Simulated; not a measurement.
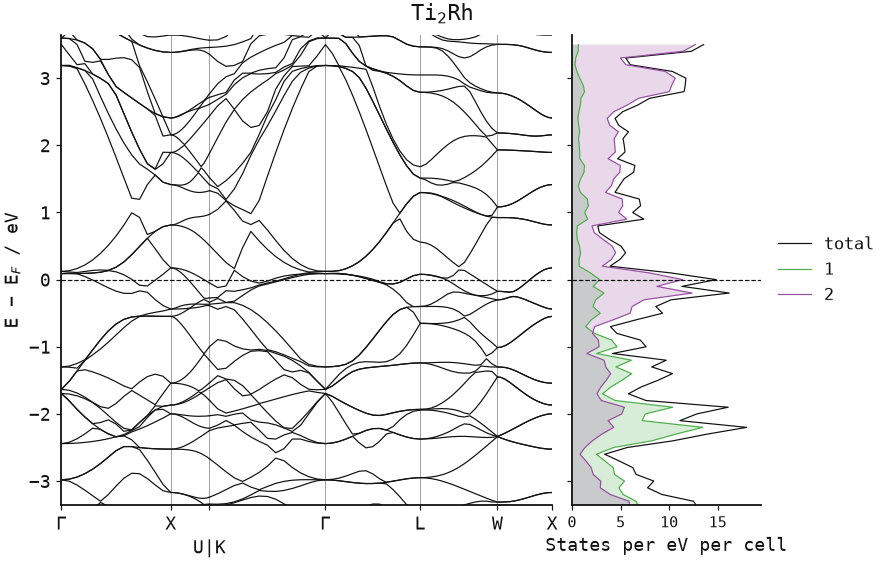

Band structure and density of states. Energies are counted from the Fermi level. The partial curves are projected on Löwdin-orthogonalised atomic shells.

System: Ti2Rh, space group Fd-3m (No. 227), 6 atoms in the cell.

DFT PBE, scalar-relativistic, plane waves, PAW, no spin polarisation, 10×10×10 k mesh, 420 eV cutoff, Gaussian smearing of 0.1 eV.

Q: Assign each number in the legend. The candidates: Rh, Ti.

A: 1 is Rh; 2 is Ti.

Q: Is there a gap at the Fermi level?

A: A metal: bands cross the Fermi level along this path.

The structure is an invented one, so it need not be a known or stable phase. The run has no spin polarisation, and a density of states this high at the Fermi level may favour a magnetic state.

The PBE single point behind this (6 atoms in its input) took 72 s on one thread of Arm Neoverse V2, with a peak memory of 0.54 GiB. The host was shared with other jobs. The program was a development build.
